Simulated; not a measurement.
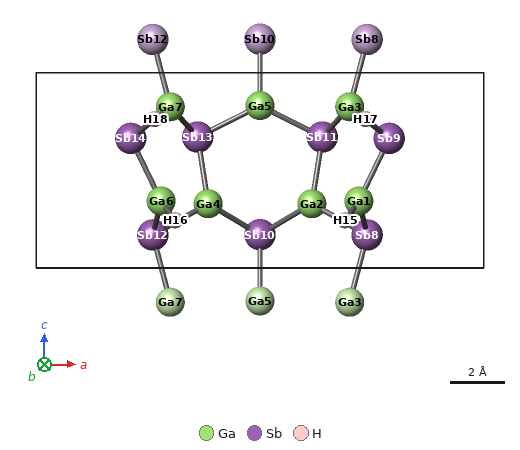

**Figure 1.** The structure (ball-and-stick view of the cell of the calculation, with the vacuum cut short, along the b axis; neighbours outside the cell are drawn fainter; atoms are numbered from 1 in the order of the input).

**Single-point calculation, with input and output: Ga₇Sb₇H₄**

- system: Ga₇Sb₇H₄ (18 atoms in the cell)
- method: DFT, PBEsol, plane waves, PAW, no spin polarisation

The run did not end well. Figures and captions count atoms from 1; the log counts them from 0 in places.

**Input**
```yaml
crystal:
  lattice:
    - [24.8, 0.0, 0.0]
    - [0.0, 10.0, 0.0]
    - [0.0, 0.0, 7.2445621901]
  atoms:
    - { symbol: Ga, position: [0.6478349597, 0.3523196067, 0.3428313246] }
    - { symbol: Ga, position: [0.5775008882, 0.6852312442, 0.3290090885] }
    - { symbol: Ga, position: [0.6340715581, 0.5419970899, 0.8251374594] }
    - { symbol: Ga, position: [0.4224991118, 0.6852312442, 0.3290090885] }
    - { symbol: Ga, position: [0.5, 0.7362199928, 0.831434957] }
    - { symbol: Ga, position: [0.3521650403, 0.3523196067, 0.3428313246] }
    - { symbol: Ga, position: [0.3659284419, 0.5419970899, 0.8251374594] }
    - { symbol: Sb, position: [0.6601633464, 0.5769467447, 0.1695000172] }
    - { symbol: Sb, position: [0.693088711, 0.3584905921, 0.663518796] }
    - { symbol: Sb, position: [0.5, 0.8169425208, 0.1711325418] }
    - { symbol: Sb, position: [0.5931201005, 0.7522714995, 0.6703375222] }
    - { symbol: Sb, position: [0.3398366536, 0.5769467447, 0.1695000172] }
    - { symbol: Sb, position: [0.4068798995, 0.7522714995, 0.6703375222] }
    - { symbol: Sb, position: [0.306911289, 0.3584905921, 0.663518796] }
    - { symbol: H, position: [0.6268688433, 0.2228994377, 0.2443353212] }
    - { symbol: H, position: [0.3731311567, 0.2228994377, 0.2443353212] }
    - { symbol: H, position: [0.6574448129, 0.2295860636, 0.7630935914] }
    - { symbol: H, position: [0.3425551871, 0.2295860636, 0.7630935914] }
basis:
  ecutwfc: 420
kpoints:
  mp_grid: { grid: [1, 1, 5] }
hamiltonian:
  xc: pbesol
scf:
  occupations: { method: gaussian, width: 0.05 }
  max_iter: 2
output:
  forces: true
  eigenvalues: true
  stress: true
```

Run on 4 threads of Intel Xeon (Granite Rapids), 192 GiB of memory available, shared host.

Command:
```bash
dft run input.yaml --threads 4 --pin off --max-ram 11264MiB --backend cpu --events-out ev --progress --plain --runs-dir out
```

**Log**
```
Engine: dft, x86_64-unknown-linux-gnu
Pseudopotentials: kind: paw
Pseudopotential: Ga, paw, valence charge 13, recommended cutoff 420 eV (normal), Ga.paw
Pseudopotential: Sb, paw, valence charge 15, recommended cutoff 420 eV (normal), Sb.paw
Pseudopotential: H, paw, valence charge 1, recommended cutoff 420 eV (normal), H.paw
Functional definition: PBEsol
  exchange = pbesol_x
  correlation = pbesol_c
Crystal: 18 atoms, lattice volume = 1796.651 Å³
Basis set: ecut = 420 eV, 35187 PW (Γ), exchange–correlation on 360×144×100 points (8 copies of the dense FFT grid, shifted against one another)
Bands: 120, of which v1, the nominal top of the filled ones, is band 100 counted from 1 (99 counted from 0)
Symmetry: 2 space group operations
Space group: Pm (ITA 6), of the structure as read, at distance tolerance 1.2e-4 Å
k-points: 3 of 5 (time reversal used)
Non-local potential: Ga, projectors of the file, l = 0: 2, l = 1: 2, l = 2: 3, l = 3: 1
Non-local potential: Sb, projectors of the file, l = 0: 2, l = 1: 2, l = 2: 2, l = 3: 2
Non-local potential: H, projectors of the file, l = 0: 2, l = 1: 1
PAW form: soft (Blöchl's): semilocal exchange-correlation on the pseudo side does not see the compensation charge
PAW frozen core: Ga, regenerated for the run's functional, and the local potential with it (the file was generated under x = pbe(κ = 0.804, μ = 0.2195149727645171), c = pbe(β = 0.06672455060314922))
PAW frozen core: Sb, regenerated for the run's functional, and the local potential with it (the file was generated under x = pbe(κ = 0.804, μ = 0.2195149727645171), c = pbe(β = 0.06672455060314922))
PAW one-centre angular grid: Ga, 590 points (default); XC on 64 Gauss nodes
PAW one-centre angular grid: Sb, 590 points (default); XC on 64 Gauss nodes
PAW one-centre angular grid: H, 110 points (default); XC on 64 Gauss nodes
Initial density: superposition of atomic densities (neutral atoms: chi_scale 0, normalization atom), corrected by the library's trained network
Initial wavefunctions: pseudopotential atomic-orbital guess
Functional: x = pbesol(κ = 0.804, μ = 0.12345679012345678), c = pbesol(β = 0.046)
SCF iter   1: F=—  HF=-71115.888707 eV  |F-HF|=—  |Δ(HF+E_count)|=         —  Δρ=2.20e-3  dr2=1.27e-1  ethr=1.77e-3  ⟨swp⟩=11.0  Hψ=4007  notcnv=0
preconditioner: auto → Resta (q_TF=auto, 1.892 Å⁻¹)  ε∞=1.6  [insulator: Δε(μ)=1.377 eV  Ē_g=12.834 eV  σ=0.050 eV  W_gap=1.00  n_scr=204 (ndim 8)  ℏωp=10.0 eV  f_vac=0.682  D(μ)=0.00/eV (n_scr^D=0)  ε∞_Penn≈1.6  vacuum switching on, ρ_ref=1.2e-2 e/Å³]
SCF iter   2: F=—  HF=-71115.875061 eV  |F-HF|=—  |Δ(HF+E_count)|=   1.36e-2  Δρ=7.74e-4  dr2=2.24e-2  ethr=6.37e-5  ⟨swp⟩=9.7  Hψ=2318  notcnv=0
Error: did not converge after 2 iterations: dr2 = 2.24e-2 (threshold 1.00e-7), under the density mixer `msr1`, which `scf.mixing.algorithm: auto` chose by the deck's other keys (type `scf.mixing.algorithm: msr1` to keep it); raise `scf.max_iter`, which need not help a stalled SCF, or adjust the mixing (`scf.mixing`) or, under a smearing, its width (`scf.occupations.width`, in either direction: another width is another result); this SCF holds its density and magnetisation to the symmetry operations that it keeps, and cannot end on a state that breaks one of them: if the state sought breaks one, re-run with `crystal.symmetry.detect: false`, without `crystal.symmetry.time_reversal: true`, on a non-collinear deck whose state breaks time reversal, with `crystal.symmetry.time_reversal: false` beside it (there exact exchange or a DFT+U term alone can polarise the run; a magnetic state wants starting moments), where the deck allows it (that run may end on another state, and need not converge either); this run sums exchange and correlation on more points than the dense box has (`basis.xc_grid`), where a deck that converges on the dense box may not converge: try another level (where the key is left out runs that use forces, runs that use the stress, dielectric runs by a finite field, finite-displacement phonons, runs of phonons.displacement_patterns under a GGA or a meta-GGA, phonons by method: dfpt, dielectric runs by the response, runs on support functions, runs on PAW files under a meta-GGA or a hybrid on one, runs at kind: all_electron or under a hybrid on a GGA, runs under a text's formulas of a gradient, and runs on PAW files that evaluate rPW86 or Becke's exchange or LYP's correlation can take a finer level, which can go by the root key accuracy; a number is taken as typed), or, where it is served, `1`, the dense box, on which forces and the stress change with where the atoms sit on the grid; a lower level also moves a field's Born charges, by the response (dielectric, § Limitations, in the input reference) or by a finite field; under a meta-GGA, try another mixer (`scf.mixing.algorithm: anderson` or `broyden`); mind that the stability of the state on which such a run converges can go unchecked at the default of `scf.lower_state_search`; see `basis.xc_grid`, Limitations — the other mixer that `auto` picks from is left to try (`scf.mixing.algorithm: broyden`); it can need more iterations, either can converge an SCF that the other leaves open, and the two can end on different states; the input reference at `scf.mixing.algorithm` says more, and from which start to try it
```

**What the run reported**

- outcome: not converged
- wall time: 7.9 s (CPU time 30 s)
- peak memory: 2.9 GiB

A setting was made wrong on purpose: too few SCF iterations. The cap is below what the field needs. The run did not converge: “did not converge after 2 iterations: dr2 = 2.24e-2 (threshold 1.00e-7), under the density mixer `msr1`, which `scf.mixing.algorithm: auto` chose by the deck's other keys (type `scf.mixing.algorithm: msr1` to keep it) …” Its last values are not results.
